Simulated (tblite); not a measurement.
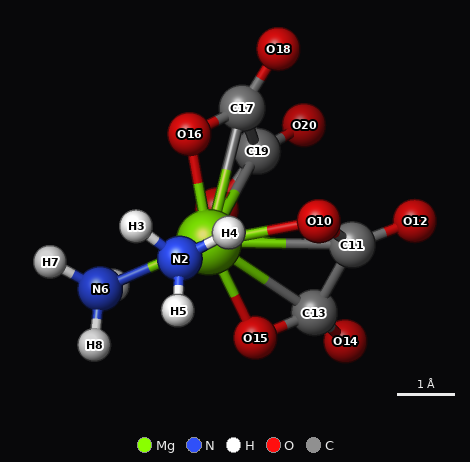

Figure 1. The input geometry (ball-and-stick view, seen at a tilt; atoms are numbered from 1 in the order of the input). Sticks mark near contacts.

## Single-point calculation, with input and output: C4H6MgN2O8 (charge −2)

The run: single-point calculation of C4H6MgN2O8, charge −2. Method and program: IPEA1-xTB, R-SCC (tblite 0.8.0).

The geometry comes from this level: GFN2-xTB.

Input (job.py):
```python
import json
import numpy as np
from ase import Atom, Atoms
from tblite.ase import TBLite
from ase.units import Hartree
from ase.units import Debye

molecule = Atoms([
    Atom("Mg", (0.295130, -0.002620, 0.296810)),
    Atom("N", (0.373350, -0.432380, 2.389760)),
    Atom("H", (0.925790, -1.244030, 2.643490)),
    Atom("H", (-0.599260, -0.721820, 2.373830)),
    Atom("H", (0.479140, 0.283910, 3.100120)),
    Atom("N", (2.388020, 0.427370, 0.395670)),
    Atom("H", (3.105990, -0.277160, 0.526550)),
    Atom("H", (2.620870, 1.251780, 0.938440)),
    Atom("H", (2.386030, 0.701100, -0.581730)),
    Atom("O", (-1.770710, -0.047260, 0.481050)),
    Atom("C", (-2.021380, 0.772570, -0.435900)),
    Atom("O", (-3.058260, 0.770910, -1.130270)),
    Atom("C", (-1.005090, 1.906320, -0.599380)),
    Atom("O", (-1.205750, 2.786270, -1.454830)),
    Atom("O", (-0.052840, 1.905660, 0.220660)),
    Atom("O", (0.215300, -1.909480, -0.056430)),
    Atom("C", (-0.597290, -1.904160, -1.015390)),
    Atom("O", (-1.455840, -2.778790, -1.224120)),
    Atom("C", (-0.418940, -0.770150, -2.028550)),
    Atom("O", (-1.100310, -0.766180, -3.074110)),
    Atom("O", (0.496040, 0.048130, -1.765690)),
])
start = molecule.get_positions()

molecule.calc = TBLite(
    method="IPEA1-xTB",
    charge=-2,
    multiplicity=1,
    max_iterations=100,
    mixer_damping=0.05,
)
print(f"E: {molecule.get_potential_energy() / Hartree:.6f} Eh")
print(f"Dipole: {np.linalg.norm(molecule.get_dipole_moment()) / Debye:.4f} D")
for a, q in zip(molecule, molecule.get_charges()):
    print(f"{a.symbol}{a.index + 1} {q:+.4f}")
json.dump(dict(energy=molecule.get_potential_energy(), forces=molecule.get_forces().tolist(), dipole=molecule.get_dipole_moment().tolist(), charges=molecule.get_charges().tolist(),
               symbols=molecule.get_chemical_symbols(), start=start.tolist(), final=molecule.positions.tolist()), open("results.json", "w"))
```

Hardware: 1 thread of Arm Neoverse V1, 24 GiB of memory available, shared host.

Launched with:
```bash
python job.py
```

The program's output:
```
------------------------------------------------------------
  cycle        total energy    energy error   density error
------------------------------------------------------------
      1     -56.94173021045  -5.7410014E+01   6.6428724E-01
      2     -57.82523770683  -8.8350750E-01   6.0728887E-01
      3     -58.58719912199  -7.6196142E-01   3.9691337E-01
      4     -57.60262695236   9.8457217E-01   4.6119290E-01
      5     -59.70151312653  -2.0988862E+00   1.4679067E-01
      6     -59.42388960087   2.7762353E-01   1.2382942E-01
      7     -59.43259142934  -8.7018285E-03   1.2253969E-01
      8     -59.70141675850  -2.6882533E-01   4.9209599E-02
      9     -59.72740800305  -2.5991245E-02   2.0662127E-02
     10     -59.72742898304  -2.0979984E-05   2.0424339E-02
     11     -59.72870335048  -1.2743674E-03   1.7319198E-02
     12     -59.73030017664  -1.5968262E-03   1.1796532E-02
     13     -59.73071627196  -4.1609532E-04   9.8496063E-03
     14     -59.73107092516  -3.5465320E-04   7.6980050E-03
     15     -59.73119670802  -1.2578285E-04   6.8049596E-03
     16     -59.73160568203  -4.0897402E-04   1.5613207E-03
     17     -59.73159747780   8.2042307E-06   1.7450678E-03
     18     -59.73165287958  -5.5401779E-05   7.1876369E-04
     19     -59.73165916754  -6.2879653E-06   2.9644592E-04
     20     -59.73166052836  -1.3608144E-06   2.9583279E-05
     21     -59.73166052650   1.8641870E-09   3.0431043E-05
     22     -59.73166053430  -7.8041325E-09   2.1313371E-05
     23     -59.73166053711  -2.8157103E-09   1.8280040E-05
------------------------------------------------------------

 total:                                   0.039 sec
E: -59.731661 Eh
Dipole: 25.5091 D
Mg1 +0.4447
N2 -0.3392
H3 +0.1311
H4 +0.1453
H5 +0.1341
N6 -0.3393
H7 +0.1340
H8 +0.1311
H9 +0.1453
O10 -0.4030
C11 +0.2079
O12 -0.4386
C13 +0.2029
O14 -0.4469
O15 -0.4159
O16 -0.4161
C17 +0.2029
O18 -0.4467
C19 +0.2079
O20 -0.4387
O21 -0.4028
```

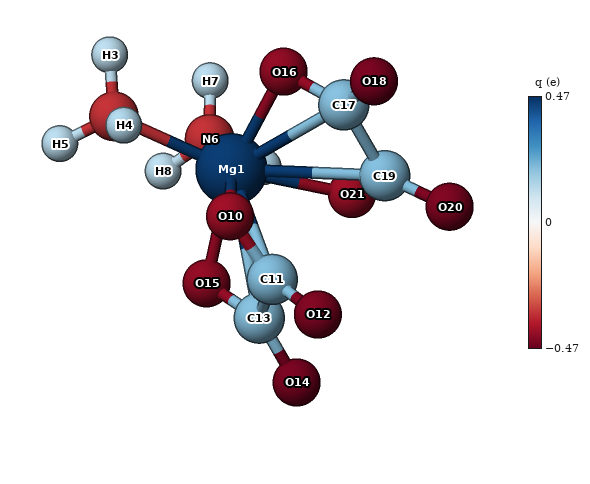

Figure 2. Mulliken charges, as the colour of each atom (ball-and-stick view, seen at a tilt; atoms are numbered from 1 in the order of the input). By element: Mg +0.44, N −0.34, H +0.13 to +0.15, O −0.45 to −0.40 and C +0.20 to +0.21 e.

Results in brief:

```csv
quantity,value
outcome,converged
total energy,−59.731660 hartree
largest force,3.103 eV/Å
peak memory,0.11 GiB
```

Remarks:

Settings chosen away from the usual ones: mixer_damping.

Cost: the tblite run behind this (21 atoms in its input) took 0.22 s of wall time on one thread of Arm Neoverse V1. The machine was shared with other jobs.
